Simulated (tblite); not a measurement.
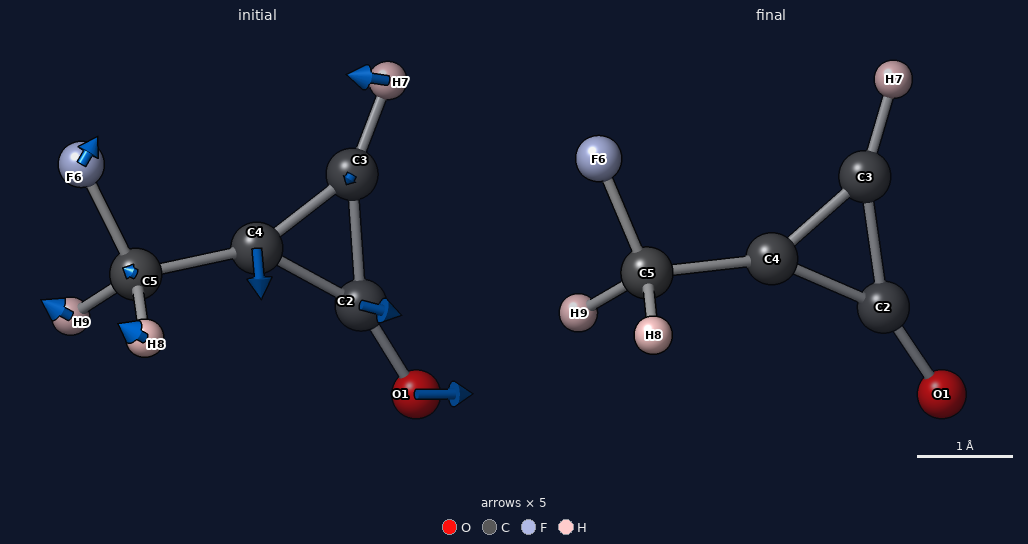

The structure of C4H3FO before (left) and after (right) a relaxation, at one scale. The blue arrows give the displacements, magnified 5 times.

Style: ball-and-stick. Shown at a tilt.

Level of theory: GFN2-xTB geometry optimisation, gas phase (tblite 0.8.0). 

Question: Summarise the run.

Answer: O1 moves most after the best rigid fit: 0.14 Å. By element the largest moves are O 0.14 Å, C 0.11 Å, H 0.10 Å, F 0.07 Å. Among the contacts that change: C2–C4 1.402 → 1.442 Å, C3–C4 1.321 → 1.355 Å, C4–C5 1.436 → 1.464 Å, C2–C3 1.406 → 1.422 Å. Among the angles between lasting bonds that change: C2–C4–C5 143.4° → 153.2°, C3–C4–C5 154.5° → 145.8°, O1–C2–C4 152.2° → 149.9°. After 27 geometry steps the energy has fallen by 13.8 kJ/mol.

Run time: the GFN2-xTB geometry optimisation behind this (9 atoms in its input) needed 0.07 s on one thread of Arm Neoverse V2, with a peak memory of 0.18 GiB. The host was shared with other jobs.
